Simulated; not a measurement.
System: C₂H₅AlS (SMILES [CH2]1C[S][AlH]1).

The calculation's input:

```
crystal:
  periodic: [false, false, false]
  atoms:
    - {symbol: C, position_ang: [-0.438067, 0.461932, -0.538742]}
    - {symbol: C, position_ang: [0.694603, -0.587045, -0.564331]}
    - {symbol: S, position_ang: [1.068309, -1.093312, 1.190542]}
    - {symbol: Al, position_ang: [-0.524883, 0.354690, 1.408126]}
    - {symbol: H, position_ang: [-1.318742, 0.131410, -1.093342]}
    - {symbol: H, position_ang: [-0.123632, 1.417183, -0.964516]}
    - {symbol: H, position_ang: [1.616694, -0.195857, -0.994271]}
    - {symbol: H, position_ang: [0.416083, -1.488062, -1.110833]}
    - {symbol: H, position_ang: [-1.301764, 0.952761, 2.650367]}
basis:
  gaussian: {orbitals: def2-TZVPP}
hamiltonian: {xc: pbe0, dispersion: d4}
output: {orbitals: {seedname: orbitals}}
```

Launched as:

```sh
dft run in.yaml --threads 2 --pin off --events-out ev --progress --plain --max-ram 4352MiB
```

Geometry: PBE0-D4/def2-TZVP.

Level of theory: RKS PBE0-D4/def2-TZVPP.

Question: What can the converged electron density and electron localisation function tell about the bonding?

Answer: C–C (1.54 Å): ρ at the midpoint is about 1.6 e/Å³; the ELF peaks at about 0.95 between the atoms: localised, covalent bonding.
C–S (1.86 Å): the density is about 1.1 e/Å³ at the midpoint; the ELF peaks at about 0.90 between the atoms; a shared electron pair.
C–Al (1.95 Å): the density is about 0.71 e/Å³ at the midpoint; the ELF peaks at about 0.95 in the valence shell of C, 0.7 Å from its nucleus, and is about 0.80 at the midpoint.
Al–S (2.16 Å): ρ is about 0.68 e/Å³ halfway; the ELF peaks at about 0.85 in the valence shell of S, 0.9 Å from its nucleus, and is about 0.85 at the midpoint.

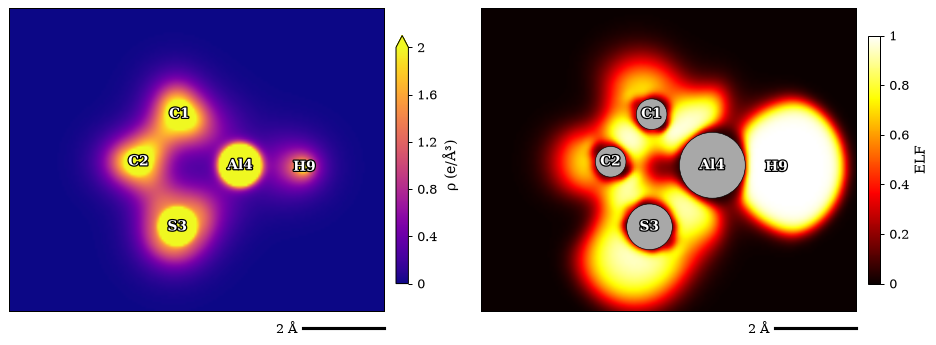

Computed electron density and electron localisation function on the plane of atoms C1, Al4 and S3, in this order. Grey discs cover the atomic cores in the ELF map. 

The PBE0-D4/def2-TZVPP single point behind this (9 atoms in its input) needed 4.2 s of wall time on 2 threads of AMD EPYC 7R13. The host was shared, so the time is rough. The program was a development build.
